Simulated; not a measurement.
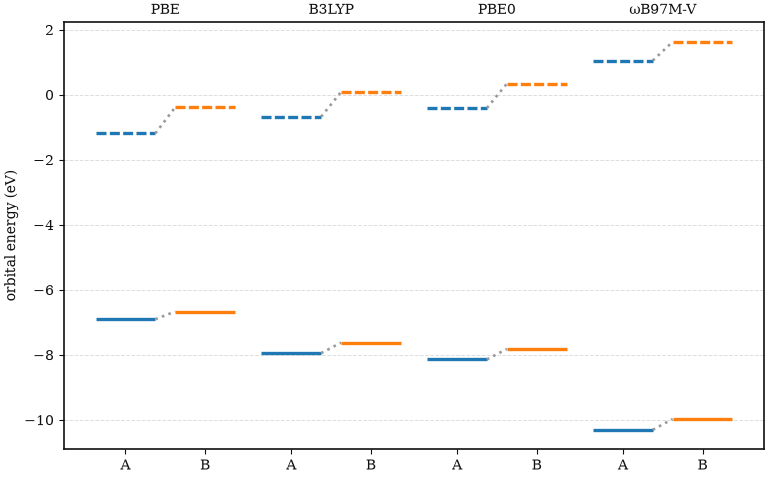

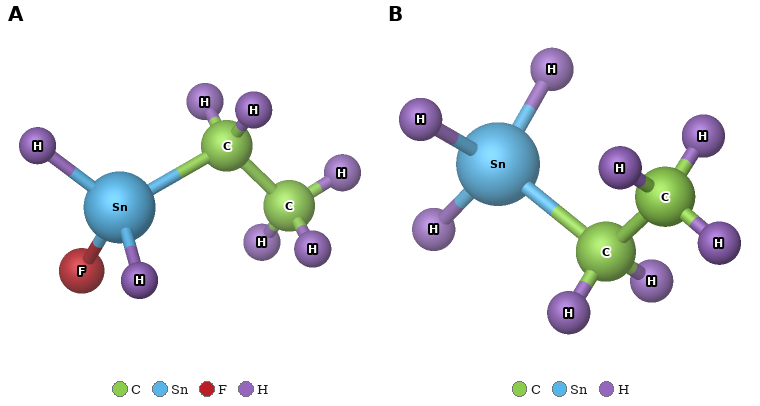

One change: A, C₂H₇FSn (SMILES C[CH2][SnH2][F]), becomes B, C₂H₈Sn (SMILES C[CH2][SnH3]). F on Sn is replaced by H. HOMO (solid) and LUMO (dashed) computed in def2-TZVPP at PBE0-D4/def2-TZVP geometries, both minima by their frequencies, gas phase. Empty levels above zero depend strongly on the basis.

What does the change do to HOMO and LUMO?

PBE: the HOMO rises by 0.24 eV, the LUMO rises by 0.80 eV, and the separation goes from 5.71 to 6.28 eV. B3LYP: the HOMO rises by 0.32 eV, the LUMO rises by 0.76 eV, and the separation goes from 7.27 to 7.71 eV. PBE0: the HOMO rises by 0.33 eV, the LUMO rises by 0.75 eV, and the separation goes from 7.73 to 8.16 eV. ωB97M-V: the HOMO rises by 0.33 eV, the LUMO rises by 0.58 eV, and the separation goes from 11.36 to 11.60 eV.

Do the functionals agree on the effect?

They agree on the direction for both levels; the HOMO shift lies between 0.24 and 0.33 eV and the LUMO shift between 0.58 and 0.80 eV, while the separations themselves differ by up to 5.6 eV between functionals.

Caveats: core potentials past krypton; spin-orbit coupling is left out, and with Sn it can shift these values; one conformer of each flexible molecule.
